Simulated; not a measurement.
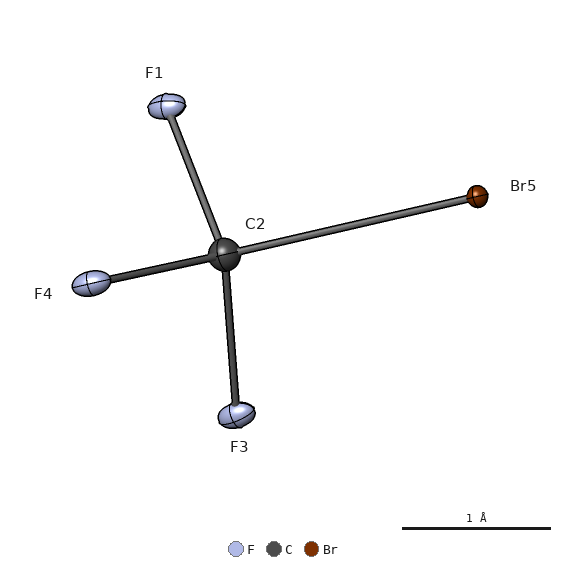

Displacement ellipsoids at the 50 % level, enlarged 2 times, from the internal vibrations of the free molecule (harmonic, no overall translation or rotation; no half-axis is drawn under 0.075 Å). Vibrations computed with RKS PBE0-D4/def2-TZVP. Temperature: 100 K.

Question. Which atom has the largest mean-square displacement?

Answer. C2, with U_eq = 0.0013 Å².

Give the displacement parameters, one line for each set of equivalent atoms.

```
      atom  U_eq (Å²)   rms amplitudes (Å)
F1, F3, F4     0.0012  0.027, 0.029, 0.045
        C2     0.0013  0.036, 0.036, 0.037
       Br5    0.00013  0.008, 0.008, 0.017
```

Cost: a run of the PBE0-D4/def2-TZVP vibrational analysis behind this (5 atoms in its input) took 26 s (wall time) on 4 threads of Arm Neoverse V2. The host was shared with other jobs. The program was a development build.
